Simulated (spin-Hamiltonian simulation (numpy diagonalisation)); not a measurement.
# Simulated EPR of an O⁻ hole

The curve is the simulated first-derivative EPR signal of a hole on one oxygen ion (O⁻) in a powder at 9.8 GHz. The parameters are chosen ones, not those of a real sample.

Parameters: spin S = 1/2; g⊥ = 2.0537 and g∥ = 2.0014; A⊥(¹⁷O) = 44.9 MHz and A∥(¹⁷O) = −279 MHz for the 0.04 % of O atoms that are ¹⁷O; line width 0.8 mT from peak to peak.

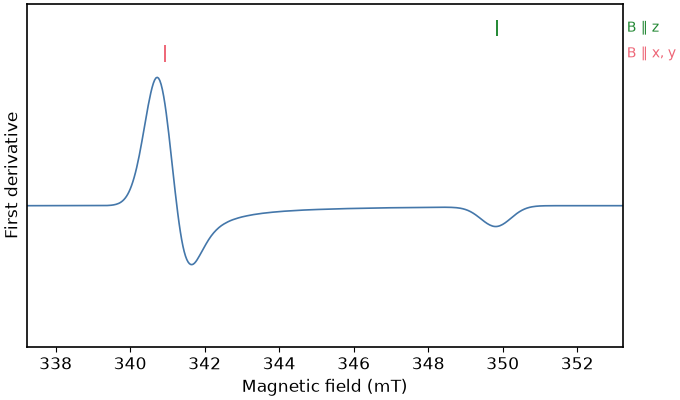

The marks above the curve show where single crystallites absorb with the field along the named axis, hyperfine splitting left out. The main signal is spread out because g depends on direction. It starts near 340.9 mT, where crystallites with the axis of largest g (2.0537) along the field absorb, and ends near 349.8 mT (g = 2.0014). Only 0.04 % of O atoms are ¹⁷O, so its hyperfine splitting of 1.6 to 10.0 mT leaves no more than faint satellites.
